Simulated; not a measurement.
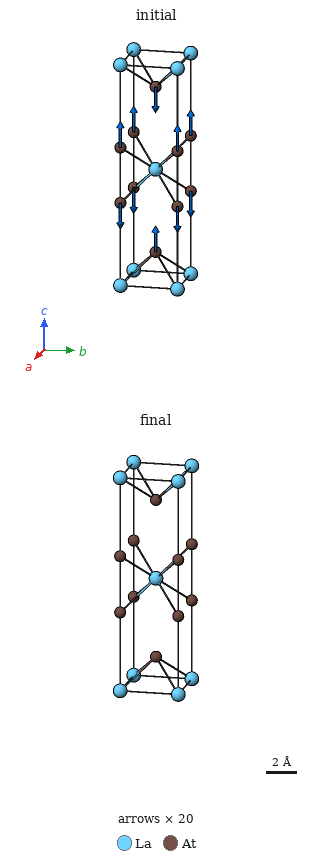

The structure of crystalline LaAt2 (built on the LaI2-type type) (coarse preliminary run) before (top) and after (bottom) a relaxation, at one scale. The blue arrows give the displacements (the part carried along by the change of the cell is left out), magnified 20 times.

Style: ball-and-stick. Shown: the conventional cell (2 times the calculation's cell), slightly off an axis. Lengths and directions refer to the drawn axes.

Case: volume 39.030 Å^3/atom.

Computed with an electronic-structure code, DFT PBEsol, scalar-relativistic, plane waves, PAW.

Input file:
```yaml
crystal:
  lattice:
    - [-1.9562200746, 1.9562200746, 7.6494433765]
    - [1.9562200746, -1.9562200746, 7.6494433765]
    - [1.9562200746, 1.9562200746, -7.6494433765]
  atoms:
    - { symbol: La, position: [0.0, 0.0, 0.0] }
    - { symbol: At, position: [0.3743403532, 0.3743403532, 0.0] }
    - { symbol: At, position: [0.6256596468, 0.6256596468, 0.0] }
basis:
  ecutwfc: 600
  ecutrho_ratio: 5
kpoints:
  mp_grid: { grid: [6, 6, 6] }
hamiltonian:
  xc: pbesol
scf:
  occupations: { method: gaussian, width: 0.05 }
output:
  forces: true
  stress: true
  eigenvalues: true
relax:
  f_tol: 0.04
  max_steps: 40
  cell: { stress_tol: 0.4, fix: [volume] }
```

**Summarise the run.**

Over 2 accepted moves (3 points after the start) the energy falls by 12.8 meV per atom. Largest force component: 0.25 eV/Å at the start, 0.023 eV/Å at the end. The pressure goes from 1.47 to −0.35 GPa. The SCF was repeated once at an unchanged geometry on a basis and grid sized afresh for the cell, which shifted the energy by 0.2 meV per atom at most. The largest moves relative to the cell, 0.093 Å, are those of At2 and At3. At2 goes along −c. La stays in place. The drawn cell changes at constant volume: a = b 3.912 → 3.982 Å (+1.8 %), c 15.299 → 14.769 Å (−3.5 %). Near-neighbour distances that change, for instance: La1–At2 3.369 → 3.424 Å. The space group stays I4/mmm (No. 139).

Limits of the set-up: the cutoff lies below the recommended one.

The PBEsol fixed-volume relaxation behind this (3 atoms in its input) took 24 s of wall time on 4 threads (processor not recorded). The program was a development build.
